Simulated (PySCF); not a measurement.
# Sc⁻: atomic calculation

System: Sc⁻, configuration 1s2 2s2 2p6 3s2 3p6 3d2 4s2, multiplicity 3.
Method: unrestricted TPSS, aug-cc-pVQZ-DK, spin-free X2C-1e, Gaussian nucleus (PySCF).

Key numbers:

| quantity | value |
| --- | --- |
| outcome | converged; a filled orbital lies above zero |
| total energy | −764.217942 hartree |
| ⟨S²⟩ | 2.011 |
| ⟨L²⟩ | 12.03 |
| SCF iterations | 16 |
| hardware | 1 CPU thread, shared host |
| CPU time | 13 s (integrals apart) |

Notes:

The highest filled orbital (3d, 1.52 eV) lies above zero. That is common for anions, where the functional's self-interaction leaves the outer electrons unbound; only the finite basis holds them, so such levels depend on it.

The input:
```python
from pyscf import gto, scf, dft, mp, cc
import basis_set_exchange as bse
mol = gto.M(atom="Sc 0 0 0", charge=-1, spin=2, symmetry="D2h",
            basis=gto.basis.parse(bse.get_basis("aug-cc-pVQZ-DK", elements=["Sc"], fmt="nwchem")),
            nucmod="G")
mf = dft.UKS(mol, xc="TPSS").sfx2c1e()
mf.irrep_nelec = {'Ag': (5, 4), 'B1g': (1, 0), 'B1u': (2, 2), 'B2u': (2, 2), 'B3u': (2, 2)}
mf.kernel()
```

The script is an equivalent of what the driver set up; the driver started from orbitals of its own, so the log can be shorter than this script's would be, and it computed the properties (radii, ⟨L²⟩, response) afterwards. It held the occupations shell by shell, which the script's counts by irreducible representation don't always enforce.

The program's output (extracts):
```
damping factor = 0
level_shift factor = 0
DIIS = <class 'pyscf.scf.diis.CDIIS'>
diis_start_cycle = 1
diis_space = 10
diis_damp = 0
SCF conv_tol = 1e-09
SCF conv_tol_grad = None
number electrons alpha = 12  beta = 10
XC functionals = TPSS
    J. Tao, J. P. Perdew, V. N. Staroverov, and G. E. Scuseria.,  Phys. Rev. Lett. 91, 146401 (2003)
    J. P. Perdew, J. Tao, V. N. Staroverov, and G. E. Scuseria.,  J. Chem. Phys. 120, 6898 (2004)
    J. Tao, J. P. Perdew, V. N. Staroverov, and G. E. Scuseria.,  Phys. Rev. Lett. 91, 146401 (2003)
    J. P. Perdew, J. Tao, V. N. Staroverov, and G. E. Scuseria.,  J. Chem. Phys. 120, 6898 (2004)
cycle= 1 E= -764.203274169081  delta_E= -0.012  |g|= 0.125  |ddm|= 4.33
cycle= 2 E= -764.130247437518  delta_E= 0.073  |g|= 0.35  |ddm|= 1.31
cycle= 3 E= -764.211222593799  delta_E= -0.081  |g|= 0.0662  |ddm|= 0.72
cycle= 4 E= -764.189142838986  delta_E= 0.0221  |g|= 0.134  |ddm|= 2.16
cycle= 5 E= -764.179078013329  delta_E= 0.0101  |g|= 0.188  |ddm|= 2.63
cycle= 6 E= -764.213436454945  delta_E= -0.0344  |g|= 0.0591  |ddm|= 1.06
cycle= 7 E= -764.217361293656  delta_E= -0.00392  |g|= 0.0227  |ddm|= 0.437
cycle= 8 E= -764.216099110858  delta_E= 0.00126  |g|= 0.0405  |ddm|= 0.179
cycle= 9 E= -764.217824814341  delta_E= -0.00173  |g|= 0.0107  |ddm|= 0.131
cycle= 10 E= -764.21776509364  delta_E= 5.97e-05  |g|= 0.0124  |ddm|= 0.0576
cycle= 11 E= -764.217886917959  delta_E= -0.000122  |g|= 0.00697  |ddm|= 0.0279
cycle= 12 E= -764.217924995042  delta_E= -3.81e-05  |g|= 0.00399  |ddm|= 0.0227
cycle= 13 E= -764.217940316239  delta_E= -1.53e-05  |g|= 0.00131  |ddm|= 0.0268
cycle= 14 E= -764.217942076729  delta_E= -1.76e-06  |g|= 0.000316  |ddm|= 0.0369
cycle= 15 E= -764.217942134179  delta_E= -5.74e-08  |g|= 4.13e-05  |ddm|= 0.00961
cycle= 16 E= -764.217942133969  delta_E= 2.1e-10  |g|= 1.86e-05  |ddm|= 0.00193
converged SCF energy = -764.217942133969  <S^2> = 2.0111533  2S+1 = 3.0074263
```

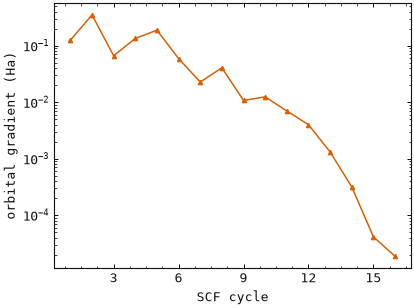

Convergence: orbital gradient against the SCF cycle. The residual falls unevenly and jumps up by a factor of two or more twice on the way down. It goes from 0.12 to 1.9×10⁻⁵ in 16 steps.

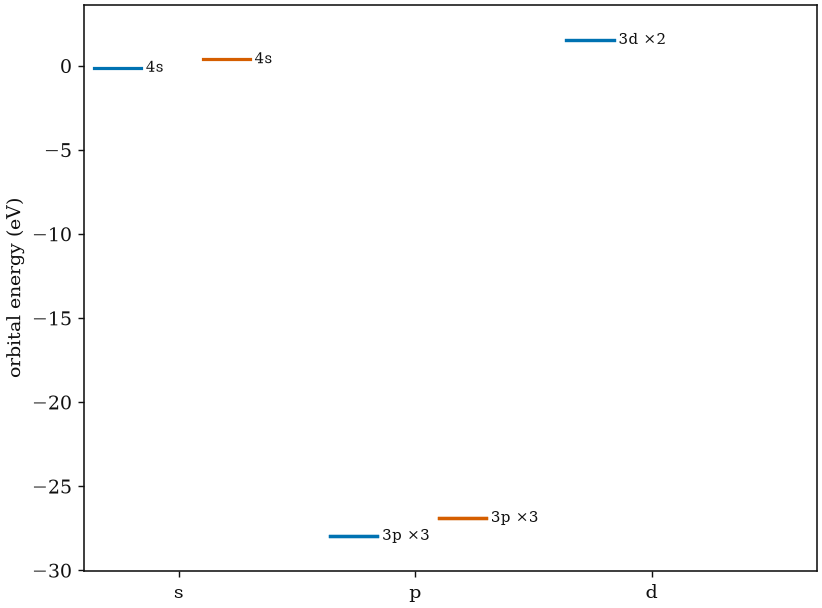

Orbital energies of the mean field, from the top down to −28.0 eV, by angular momentum, α spin at the left of each column and β at the right; ×n counts the orbitals under one label. The highest filled orbital is 3d α at 1.52 eV, the lowest empty one p α at 1.59 eV. A filled level above zero isn't a property of the atom (see the remarks).

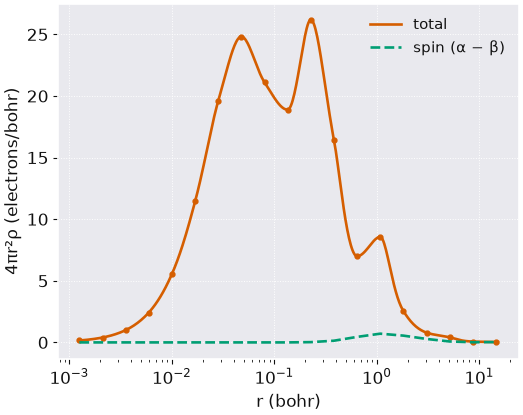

Spherically averaged radial density 4πr²ρ of the mean field and its spin part; markers are the stored points, which are sparse, and the line is a monotone interpolation between them. The largest stored value is 26.2 electrons/bohr at r = 0.23 bohr. Root-mean-square radii of the shells: 2p 0.342, 2s 0.373, 3s 1.16, 3p 1.28, 4s 4.93, 3d 5.81 bohr. That of 3d and 4s is set by the basis, since the level lies above zero.
